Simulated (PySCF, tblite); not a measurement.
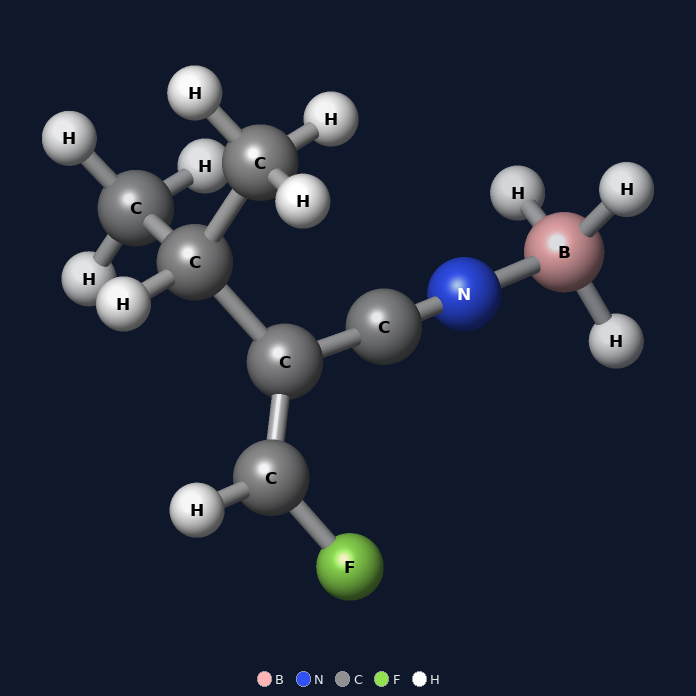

Rendered structure (ball-and-stick style). Every bond is drawn as one stick, whatever its order.

Computed geometry: GFN2-xTB optimisation. A GFN2-xTB frequency run at this geometry shows a minimum.

What is the molecular formula?

Answer. C6H11BFN, 20 atoms: 6 carbon, 11 hydrogen, 1 boron, 1 fluorine and 1 nitrogen.

How many bonds of each kind are drawn?

Answer. 8 C–H, 5 C–C, 3 B–H, 1 B–N, 1 C–N, 1 C–F.

Name functional groups in it.

Answer. Among them: alkene, C–F bond, B–H bond.

Give a SMILES string for it.

Answer. [BH3-][N+]#C/C(=C\F)C(C)C

The parts below concern this one geometry. Atoms keep their numbers from picture to picture.

**Shape**

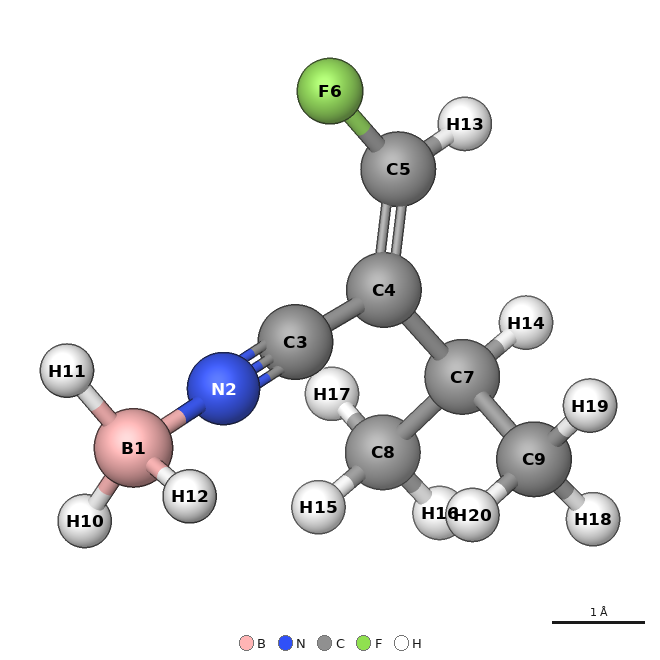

A GFN2-xTB frequency run at this geometry shows a minimum.

Which atoms are bonded, and how long are the bonds? Leave out bonds to hydrogen.

```json
{"bond": "B1–N2", "length (Å)": "1.448", "order": "single"}
{"bond": "N2–C3", "length (Å)": "1.156", "order": "triple"}
{"bond": "C3–C4", "length (Å)": "1.399", "order": "single"}
{"bond": "C4–C5", "length (Å)": "1.338", "order": "double"}
{"bond": "C4–C7", "length (Å)": "1.513", "order": "single"}
{"bond": "C5–F6", "length (Å)": "1.337", "order": "single"}
{"bond": "C7–C8", "length (Å)": "1.529", "order": "single"}
{"bond": "C7–C9", "length (Å)": "1.529", "order": "single"}
```

**NMR shielding**

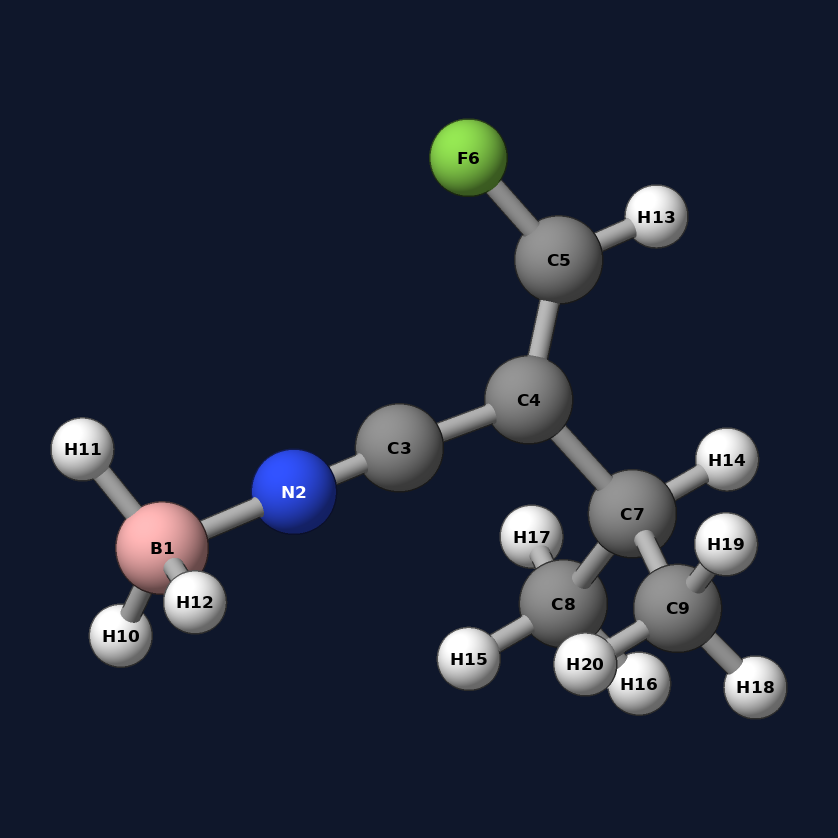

A GFN2-xTB frequency run at this geometry shows a minimum. Level of theory: GIAO PBE0/pcSseg-1 NMR shielding, non-relativistic, gas phase (PySCF 2.14.0). Principal shieldings σ11 ≤ σ22 ≤ σ33, span Ω = σ33 − σ11, skew κ = 3(σiso − σ22)/Ω.

Give the shielding tensors of the F atoms.

```
atom    σ11    σ22    σ33   σiso      Ω     κ
  F6  144.6  237.2  397.7  259.8  253.1  0.27
```

Shieldings and span in ppm.

**Electronic properties**

A GFN2-xTB frequency run at this geometry shows a minimum. Level of theory: PBE0/pcSseg-1, gas phase (PySCF 2.14.0).

Computed properties:

- dipole moment: 7.77 D
- HOMO energy (Kohn–Sham orbital): −7.41 eV
- LUMO energy (Kohn–Sham orbital): −2.12 eV
- HOMO–LUMO gap: 5.29 eV

**Charges**

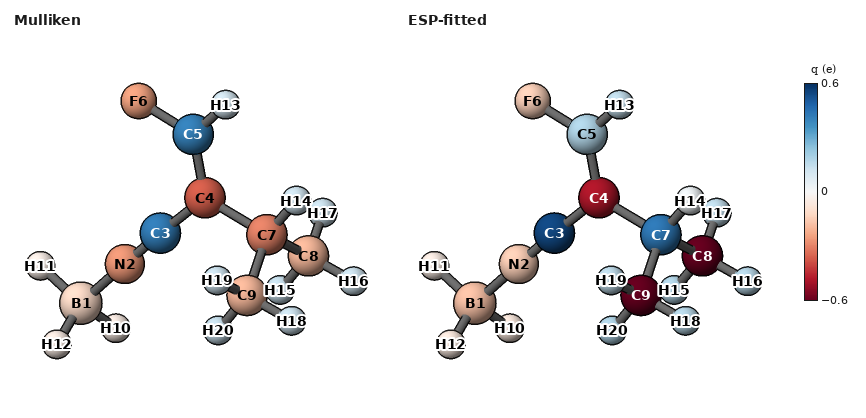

Atomic charges of one calculation by 2 schemes, on one colour scale. A GFN2-xTB frequency run at this geometry shows a minimum. Method: PBE0/pcSseg-1 (PySCF 2.14.0).

Which scheme gives the most polar picture (largest mean size of the charges)?

Answer. The ESP-fitted charges are the largest in size here.

On which atom do the schemes disagree most?

Answer. On C7 (from −0.30 to 0.43 e).

List the charges (e), one line for each set of equivalent atoms.

```
atom  Mulliken  ESP-fitted
  B1     −0.12       −0.17
  N2     −0.26       −0.15
  C3      0.41        0.54
  C4     −0.36       −0.48
  C5      0.41        0.18
  F6     −0.24       −0.14
  C7     −0.30        0.43
  C8     −0.20       −0.60
  C9     −0.20       −0.60
 H10     −0.05       −0.06
 H11     −0.04       −0.05
 H12     −0.05       −0.06
 H13      0.11        0.15
 H14      0.12        0.03
 H15      0.13        0.18
 H16      0.13        0.17
 H17      0.12        0.15
 H18      0.13        0.17
 H19      0.12        0.15
 H20      0.13        0.18
```

Mulliken values depend strongly on the basis set and can even reverse the polarity of a bond. The geometry is semi-empirical. Around B such bond lengths and angles can be off by a tenth of an ångström or more and by several degrees, and values that hang on the shape move with them.

Wall-clock with 20 atoms in the input: PBE0/pcSseg-1 NMR shielding in PySCF, 63 s, on one thread of Arm Neoverse N1. The hosts were shared with other jobs, which can slow a run.
